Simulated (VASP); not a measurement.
**Band offsets on GaP (110)**

How do the bands of Si, ZnS and GaAs, strained to GaP, line up with those of GaP?

Program: VASP 6.6.1. Level of theory: LDA; plane waves and PAW (Ga_d, P), in the first sound run; inputs show where later runs differ. Results are calculated unless marked as measured.

**1. The starting structure**

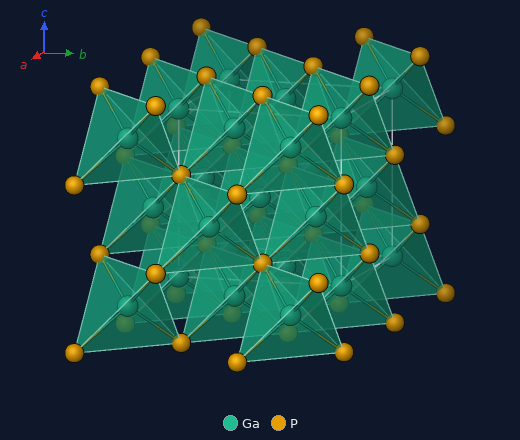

The cell as given, slightly off an axis (gallium teal, phosphorus orange). 2×1×1 cells are drawn. This picture shows the conventional cell, with its axes. Some periodic images of atoms are drawn too.

**2. Relax the substrate crystal, LDA**

The substrate sets the in-plane lattice.

This step took 2 runs in a row; the last is shown.

Level: LDA; plane waves and PAW (Ga_d, P); cell typed or built by script.

The input, INCAR:

```
SYSTEM = GaP
PREC = Accurate
ENCUT = 420
EDIFF = 1E-07
NELM = 120
ISMEAR = 0
SIGMA = 0.02
LREAL = .FALSE.
ALGO = Normal
GGA = CA
NBANDS = 24
LORBIT = 11
LWAVE = .FALSE.
LCHARG = .FALSE.
KPAR = 16
IBRION = 2
NSW = 40
ISIF = 3
EDIFFG = -0.005
POTIM = 0.4
```

The input, POSCAR:

```
GaP
1.0
    3.8123184414      0.0000000000      0.0000000000
    0.0000000000      5.3900451547      0.0000000000
    0.0000000000      0.0000000000      3.8123184414
Ga P
2 2
Direct
    0.0000000000      0.0000000000      0.0000000000
    0.5000000000      0.5000000000      0.5000000000
    0.5000000000      0.2500000000      0.0000000000
    0.0000000000      0.7500000000      0.5000000000
```

The input, KPOINTS:

```
Automatic mesh
0
Gamma
7 5 7
0 0 0
```

The projector-augmented-wave data sets are Ga_d and P (LDA family, release 64).

Started as:

```bash
$ mpirun -np 16 vasp_std
```

Log:

```text
[banner, memory and clock lines left out]
running   16 mpi-ranks, on    1 nodes
[...]
|                                                                             |
|           W    W    AA    RRRRR   N    N  II  N    N   GGGG   !!!           |
|           W    W   A  A   R    R  NN   N  II  NN   N  G    G  !!!           |
|           W    W  A    A  R    R  N N  N  II  N N  N  G       !!!           |
|           W WW W  AAAAAA  RRRRR   N  N N  II  N  N N  G  GGG   !            |
|           WW  WW  A    A  R   R   N   NN  II  N   NN  G    G                |
|           W    W  A    A  R    R  N    N  II  N    N   GGGG   !!!           |
|                                                                             |
|     For optimal performance we recommend to set                             |
|       NCORE = 2 up to number-of-cores-per-socket                            |
|     NCORE specifies how many cores store one orbital (NPAR=cpu/NCORE).      |
|     This setting can greatly improve the performance of VASP for DFT.       |
[...]
DAV:  14    -0.209009359977E+02    0.26395E-05   -0.17698E-05  1992   0.399E-02    0.154E-02
DAV:  15    -0.209009358079E+02    0.18986E-06   -0.17751E-06  1680   0.103E-02    0.562E-03
DAV:  16    -0.209009357986E+02    0.92132E-08   -0.71617E-08  1040   0.183E-03
   1 F= -.20900936E+02 E0= -.20900936E+02  d E =-.209009E+02
[...]
N       E                     dE             d eps       ncg     rms          rms(c)
DAV:   1    -0.209010244767E+02   -0.88669E-04   -0.12402E-03  1912   0.551E-01    0.554E-02
DAV:   2    -0.209009603032E+02    0.64173E-04   -0.18240E-04  1912   0.233E-01    0.263E-02
DAV:   3    -0.209009416074E+02    0.18696E-04   -0.24963E-05  2048   0.768E-02    0.570E-03
DAV:   4    -0.209009401992E+02    0.14082E-05   -0.51856E-06  1728   0.245E-02    0.203E-03
DAV:   5    -0.209009400178E+02    0.18136E-06   -0.23524E-07  1392   0.573E-03    0.475E-04
DAV:   6    -0.209009400062E+02    0.11680E-07   -0.10383E-07   872   0.441E-03
   2 F= -.20900940E+02 E0= -.20900940E+02  d E =-.420753E-05
 trial-energy change:   -0.000004  1 .order   -0.000006   -0.000013    0.000002
 step:   0.7616(harm=  0.8588)  dis= 0.00000  next Energy=   -20.900940 (dE=-0.449E-05)
 reached required accuracy - stopping structural energy minimisation
```

It took 5.6 s on 16 MPI ranks of Intel Xeon 6975P-C (Granite Rapids), shared host; peak memory 2.9 GiB; 54 s of CPU time.

Lines that name or quote the potential files are left out of all logs, and their timing lines are given in words.

OUTCAR, selected parts (step 2):

```text
  Total        0.0144464     -0.0011537      0.0144464      0.0000000     -0.0000000      0.0000000
  in kB        0.2956132     -0.0236086      0.2956132      0.0000000     -0.0000000      0.0000000
  external PRESSURE =       0.1892059 kB  Pullay stress =       0.0000000 kB

 POSITION                                       TOTAL-FORCE (eV/Angst)
 -----------------------------------------------------------------------------------
      3.81198      0.00000      3.81198         0.000000     -0.000000     -0.000000
      1.90599      2.69412      1.90599         0.000000     -0.000000     -0.000000
      1.90599      1.34706      0.00000        -0.000000      0.000000      0.000000
      3.81198      4.04117      1.90599        -0.000000      0.000000      0.000000
 -----------------------------------------------------------------------------------
    total drift:                                0.000000      0.000002      0.000000

  FREE ENERGIE OF THE ION-ELECTRON SYSTEM (eV)
  ---------------------------------------------------
  free  energy   TOTEN  =       -20.9009400062 eV

  energy  without entropy=      -20.9009400062  energy(sigma->0) =      -20.90094001

 reached required accuracy - stopping structural energy minimisation

[... 3 further parts left out ...]
[key lines of the parts left out:]
E-fermi :   5.0014
```

This run gave:

| Property | Result |
| --- | --- |
| energy(sigma→0) of the program | -20.9009 eV |
| stress, compression positive | xx, yy, zz 0.03, 0.00, 0.03 GPa |
| volume | 78.297 Å³ |
| ionic steps | 2 |

**3. Bulk band edges, LDA**

A bulk run places the substrate's levels against the mean potential at its cores.

Level: LDA; plane waves and PAW (Ga_d, P); cell typed or built by script.

The input, INCAR:

```
SYSTEM = GaP
PREC = Accurate
ENCUT = 420
EDIFF = 1E-06
NELM = 100
ISMEAR = 0
SIGMA = 0.02
LREAL = .FALSE.
ALGO = Normal
GGA = CA
NBANDS = 23
LWAVE = .FALSE.
LCHARG = .FALSE.
KPAR = 16
```

The input, POSCAR:

```
GaP
1.0
    3.8119764862      0.0000000000      0.0000000000
    0.0000000000      5.3882314675      0.0000000000
    0.0000000000      0.0000000000      3.8119764862
Ga P
2 2
Direct
    0.0000000000      0.0000000000      0.0000000000
    0.5000000000      0.5000000000      0.5000000000
    0.5000000000      0.2500000000      0.0000000000
    0.0000000000      0.7500000000      0.5000000000
```

KPOINTS is that of step 2.

The input, KPOINTS_OPT:

```
Line mode
6
Line-mode
Reciprocal
  0.00000000   0.65000000   0.00000000
  0.00000000   1.00000000   0.00000000

  0.32500000   0.00000000   0.32500000
  0.50000000   0.00000000   0.50000000

  0.00000000   0.50000000   0.50000000
  0.50000000   0.50000000   0.00000000
```

Started as:

```bash
$ mpirun -np 16 vasp_std
```

Log:

```text
[banner, memory and clock lines left out]
running   16 mpi-ranks, on    1 nodes
[...]
[... a notice as in an earlier step ...]

 LDA part: xc-table for (Slater(with rela. corr.)+CA(PZ))
 , standard interpolation
 POSCAR, INCAR and KPOINTS ok, starting setup
[...]
entering main loop
       N       E                     dE             d eps       ncg     rms          rms(c)
DAV:   1     0.213071026058E+03    0.21307E+03   -0.16024E+04  1419   0.206E+03
DAV:   2     0.101447010425E+01   -0.21206E+03   -0.20760E+03  1541   0.427E+02
DAV:   3    -0.209369124066E+02   -0.21951E+02   -0.21587E+02  1646   0.117E+02
DAV:   4    -0.215547145823E+02   -0.61780E+00   -0.61711E+00  1781   0.213E+01
[...]
DAV:  11    -0.209009274014E+02   -0.20746E-04   -0.18646E-04  2168   0.153E-01    0.286E-02
DAV:  12    -0.209009216689E+02    0.57325E-05   -0.34612E-05  1648   0.552E-02    0.223E-02
DAV:  13    -0.209009215266E+02    0.14227E-06   -0.13960E-06  1274   0.967E-03
   1 F= -.20900922E+02 E0= -.20900922E+02  d E =-.605511E-27
 Start KPOINTS_OPT (optional k-point list driver)
k-point batch [1-18\18]
       N       E                     dE             ncg
DAV:   1     0.121504843946E+04   -0.12795E+05      859
DAV:   2    -0.255792488757E+04   -0.37730E+04      926
DAV:   3    -0.294895512275E+04   -0.39103E+03      975
DAV:   4    -0.295969110327E+04   -0.10736E+02     1041
DAV:   5    -0.295995672434E+04   -0.26562E+00     1105
DAV:   6    -0.295997052387E+04   -0.13800E-01     1182
DAV:   7    -0.295997066324E+04   -0.13937E-03     1105
DAV:   8    -0.295997066820E+04   -0.49632E-05      927
DAV:   9    -0.295997066841E+04   -0.21258E-06      708
```

It took 5.2 s on 16 MPI ranks; peak memory 3.1 GiB.

Parts of OUTCAR (step 3):

```text
  LATTYP: Found a simple tetragonal cell.
 ALAT       =     3.8119764862
 C/A-ratio  =     1.4135007094

 Subroutine GETGRP returns: Found  8 space group operations
 (whereof  8 operations were pure point group operations)

The static configuration has the point symmetry D_2d.

 Found     30 irreducible k-points:

   k-points           NKPTS =     30   k-points in BZ     NKDIM =     30   number of bands    NBANDS=     23

   dimension x,y,z NGX =    28 NGY =   36 NGZ =   28
   dimension x,y,z NGXF=    56 NGYF=   72 NGZF=   56

   ENCUT  =  420.0 eV  30.87 Ry    5.56 a.u.   6.37  9.00  6.37*2*pi/ulx,y,z

   NELECT =      36.0000    total number of electrons

 E-fermi :   5.0017

 k-point     1 :       0.0000    0.0000    0.0000
  band No.  band energies     occupation
    ...
     14       2.0259      2.00000
     15       2.0259      2.00000
     16       4.8538      2.00000
     17       4.8538      2.00000
     18       4.8561      2.00000
     19       6.2814      0.00000
     20       6.5020      0.00000
     21       6.7704      0.00000
     22       8.6380      0.00000
     23       8.6391      0.00000

 k-point     2 :       0.1429    0.0000    0.0000
  band No.  band energies     occupation
    ...
     14       1.2954      2.00000
     15       2.1764      2.00000
     16       3.4565      2.00000
     17       4.3085      2.00000
     18       4.7694      2.00000
     19       6.5399      0.00000
     20       7.5306      0.00000
     21       7.7348      0.00000
     22       8.7352      0.00000
     23       8.8118      0.00000

  Total       -0.0616803     -0.0779105     -0.0616803      0.0000000     -0.0000000      0.0000000
  in kB       -1.2621474     -1.5942627     -1.2621474      0.0000000     -0.0000000      0.0000000
  external PRESSURE =      -1.3728525 kB  Pullay stress =       0.0000000 kB

  energy-cutoff  :      420.00
  volume of cell :       78.30
      direct lattice vectors                 reciprocal lattice vectors
     3.811976486  0.000000000  0.000000000     0.262331104  0.000000000  0.000000000
     0.000000000  5.388231467  0.000000000     0.000000000  0.185589651  0.000000000
     0.000000000  0.000000000  3.811976486     0.000000000  0.000000000  0.262331104

 POSITION                                       TOTAL-FORCE (eV/Angst)
 -----------------------------------------------------------------------------------
      0.00000      0.00000      0.00000        -0.000000      0.000000     -0.000000
      1.90599      2.69412      1.90599         0.000000      0.000000     -0.000000
      1.90599      1.34706      0.00000        -0.000000     -0.000000      0.000000
      0.00000      4.04117      1.90599        -0.000000     -0.000000      0.000000
 -----------------------------------------------------------------------------------
    total drift:                                0.000000      0.000002      0.000000

  FREE ENERGIE OF THE ION-ELECTRON SYSTEM (eV)
  ---------------------------------------------------
  free  energy   TOTEN  =       -20.9009215266 eV

  energy  without entropy=      -20.9009215266  energy(sigma->0) =      -20.90092153

[... 7 further parts left out ...]
```

Numbers from this step:

```
energy(sigma→0) of the program : -20.9009 eV
stress, compression positive   : xx, yy, zz -0.13, -0.16, -0.13 GPa
```

The run ends at a pressure of -0.14 GPa.

**4. Relax the partner on the substrate's cell, LDA**

One member in full, GaAs: held to the substrate's in-plane cell, its height is moved until the normal stress is near zero, five times at most.

This step took 4 runs, each at a new trial strain with the atoms of the one before; the last is shown.

Level: LDA; plane waves and PAW (Ga_d, As); cell typed or built by script.

System, named by how it was started: GaAs. The structure is orthorhombic, space group Imm2 (No. 44). Conventional cell: a = 3.812 Å, b = 4.069 Å, c = 5.388 Å, α = 90.00°, β = 90.00°, γ = 90.00°. Nearest to Ga lie 4 As at 2.37 to 2.41 Å. As has 4 Ga at 2.37 to 2.41 Å nearest. Farther neighbours are not listed.

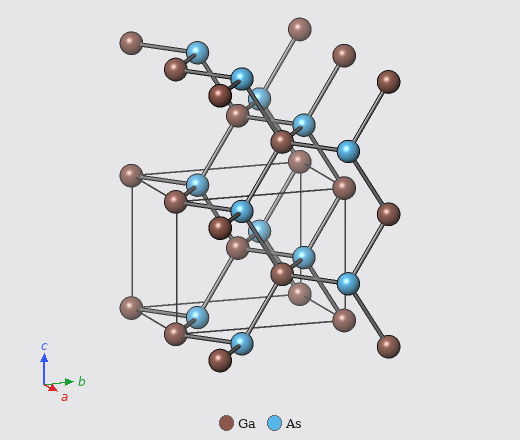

The cell at the end of this step (gallium brown, arsenic blue). 2×1×2 cells are drawn. Some periodic images of atoms are drawn too.

The input, INCAR:

```
SYSTEM = GaAs
PREC = Accurate
ENCUT = 420
EDIFF = 1E-07
NELM = 120
ISMEAR = 0
SIGMA = 0.02
LREAL = .FALSE.
ALGO = Normal
GGA = CA
NBANDS = 24
LORBIT = 11
LWAVE = .FALSE.
LCHARG = .FALSE.
KPAR = 8
IBRION = 1
NSW = 25
ISIF = 2
EDIFFG = -0.004
POTIM = 0.3
```

The input, POSCAR:

```
GaAs
1.0
    3.8119764860      0.0000000000      0.0000000000
    0.0000000000      5.3882314680      0.0000000000
    0.0000000000      0.0000000000      4.0694761400
Ga As
2 2
Direct
    0.0000000000      0.9944381990      0.0000000000
    0.5000000000      0.4944381990      0.5000000000
    0.5000000000      0.2555618010      0.0000000000
    0.0000000000      0.7555618010      0.5000000000
```

KPOINTS is that of step 3.

The projector-augmented-wave data sets are Ga_d and As (LDA family, release 64).

Started as:

```bash
$ mpirun -np 8 vasp_std
```

Log:

```text
[banner, memory and clock lines left out]
running    8 mpi-ranks, on    1 nodes
[...]
[... a notice as in an earlier step ...]

 LDA part: xc-table for (Slater(with rela. corr.)+CA(PZ))
 , standard interpolation
 POSCAR, INCAR and KPOINTS ok, starting setup
[...]
entering main loop
       N       E                     dE             d eps       ncg     rms          rms(c)
DAV:   1     0.217020273204E+03    0.21702E+03   -0.15883E+04  2376   0.192E+03
DAV:   2     0.357552187722E+01   -0.21344E+03   -0.20761E+03  2560   0.415E+02
DAV:   3    -0.190789055063E+02   -0.22654E+02   -0.22488E+02  2872   0.112E+02
DAV:   4    -0.196405728611E+02   -0.56167E+00   -0.56139E+00  2672   0.201E+01
[...]
DAV:  12    -0.191328075160E+02    0.24537E-05   -0.17144E-05  2728   0.477E-02    0.807E-03
DAV:  13    -0.191328076192E+02   -0.10317E-06   -0.20134E-06  2824   0.922E-03    0.140E-03
DAV:  14    -0.191328075679E+02    0.51273E-07   -0.30437E-07  2224   0.382E-03
   1 F= -.19132808E+02 E0= -.19132808E+02  d E =-.191328E+02
 BRION: g(F)=  0.722E-06 g(S)=  0.000E+00
 reached required accuracy - stopping structural energy minimisation
```

It took 5.6 s on 8 MPI ranks; peak memory 1.5 GiB; 33 s of CPU time.

Parts of OUTCAR (step 4):

```text
  Total        4.0968876      2.8763634     -0.0060064      0.0000000      0.0000000      0.0000000
  in kB       78.5289278     55.1339845     -0.1151306      0.0000000      0.0000000      0.0000000
  external PRESSURE =      44.5159273 kB  Pullay stress =       0.0000000 kB

 POSITION                                       TOTAL-FORCE (eV/Angst)
 -----------------------------------------------------------------------------------
      0.00000      5.35826      0.00000         0.000000     -0.002497     -0.000000
      1.90599      2.66415      2.03474         0.000000     -0.002497     -0.000000
      1.90599      1.37703      0.00000        -0.000000      0.002497      0.000000
      0.00000      4.07114      2.03474        -0.000000      0.002497      0.000000
 -----------------------------------------------------------------------------------
    total drift:                                0.000000     -0.002163     -0.000005

  FREE ENERGIE OF THE ION-ELECTRON SYSTEM (eV)
  ---------------------------------------------------
  free  energy   TOTEN  =       -19.1328075679 eV

  energy  without entropy=      -19.1328075679  energy(sigma->0) =      -19.13280757

[... 1 part as in an earlier step ...]

[... 3 further parts left out ...]
[key lines of the parts left out:]
E-fermi :   4.9744
```

Read from the output:

```
energy(sigma→0) of the program : -19.1328 eV
stress, compression positive   : xx, yy, zz 7.85, 5.51, -0.01 GPa
ionic steps                    : 1
```

**5. Bulk band edges, LDA**

A bulk run places the partner's levels against the mean potential at its cores.

Level: LDA; plane waves and PAW (Ga_d, As); cell typed or built by script.

The input, INCAR:

```
SYSTEM = GaAs
PREC = Accurate
ENCUT = 420
EDIFF = 1E-06
NELM = 100
ISMEAR = 0
SIGMA = 0.02
LREAL = .FALSE.
ALGO = Normal
GGA = CA
NBANDS = 23
LWAVE = .FALSE.
LCHARG = .FALSE.
KPAR = 8
```

POSCAR is that of step 4.

KPOINTS is that of step 4.

KPOINTS_OPT is that of step 3.

Started as:

```bash
$ mpirun -np 8 vasp_std
```

Log:

```text
[... set-up lines as in an earlier step ...]
 entering main loop
       N       E                     dE             d eps       ncg     rms          rms(c)
DAV:   1     0.215491002003E+03    0.21549E+03   -0.15927E+04  2263   0.200E+03
DAV:   2     0.335005754452E+01   -0.21214E+03   -0.20705E+03  2391   0.421E+02
DAV:   3    -0.190615019419E+02   -0.22412E+02   -0.22222E+02  2698   0.116E+02
DAV:   4    -0.196378416743E+02   -0.57634E+00   -0.57587E+00  2624   0.207E+01
[...]
DAV:  11    -0.191328101493E+02   -0.12368E-04   -0.77813E-05  3314   0.824E-02    0.973E-03
DAV:  12    -0.191328074947E+02    0.26546E-05   -0.19651E-05  2677   0.532E-02    0.827E-03
DAV:  13    -0.191328076072E+02   -0.11253E-06   -0.19998E-06  2243   0.115E-02
   1 F= -.19132808E+02 E0= -.19132808E+02  d E =-.159715E-23
 Start KPOINTS_OPT (optional k-point list driver)
k-point batch [1-18\18]
       N       E                     dE             ncg
DAV:   1     0.239774565267E+04   -0.12154E+05      866
DAV:   2    -0.138105444632E+04   -0.37788E+04      919
DAV:   3    -0.178439505544E+04   -0.40334E+03      961
DAV:   4    -0.179586688815E+04   -0.11472E+02      994
DAV:   5    -0.179613688769E+04   -0.27000E+00     1019
DAV:   6    -0.179615036282E+04   -0.13475E-01     1248
DAV:   7    -0.179615046121E+04   -0.98389E-04     1049
DAV:   8    -0.179615046321E+04   -0.19959E-05      766
DAV:   9    -0.179615046339E+04   -0.18270E-06      722
```

Run time: 6.4 s. Hardware: 8 MPI ranks; peak memory 1.8 GiB; 37 s of CPU time.

OUTCAR, selected parts (step 5):

```text
  Total        4.1014438      2.8798000     -0.0031119      0.0000000      0.0000000      0.0000000
  in kB       78.6162614     55.1998555     -0.0596482      0.0000000      0.0000000      0.0000000
  external PRESSURE =      44.5854896 kB  Pullay stress =       0.0000000 kB

 POSITION                                       TOTAL-FORCE (eV/Angst)
 -----------------------------------------------------------------------------------
      0.00000      5.35826      0.00000         0.000000     -0.002300      0.000000
      1.90599      2.66415      2.03474         0.000000     -0.002300      0.000000
      1.90599      1.37703      0.00000        -0.000000      0.002300      0.000000
      0.00000      4.07114      2.03474        -0.000000      0.002300      0.000000
 -----------------------------------------------------------------------------------
    total drift:                                0.000000     -0.001479     -0.000005

  FREE ENERGIE OF THE ION-ELECTRON SYSTEM (eV)
  ---------------------------------------------------
  free  energy   TOTEN  =       -19.1328076072 eV

  energy  without entropy=      -19.1328076072  energy(sigma->0) =      -19.13280761

[... 1 part as in an earlier step ...]

[... 2 further parts left out ...]
[key lines of the parts left out:]
E-fermi :   4.9549
```

Read from the output:

| Quantity | Value |
| --- | --- |
| energy(sigma→0) of the program | -19.1328 eV |
| stress, compression positive | xx, yy, zz 7.86, 5.52, -0.01 GPa |

The run ends at a pressure of 4.46 GPa, with forces up to 0.0023 eV/Å.

(Continued in part 2 of 3.)

[Lines on the potential files, build, host, timing and source positions are cut from VASP's logs without a mark.]

[Logs are printed without paths, hosts, clocks, repeated set-up lines and the standing remarks that a program may print on its own settings, such as how far it seeks lower states.]

[Hosts, paths, dates, database ids (printed as entryN), source tags and the programs' standing remarks are cut or masked in the printed files.]

[In band tables of VASP the shares of atoms and orbitals are scaled to a sum of 1 inside the atoms' spheres.]
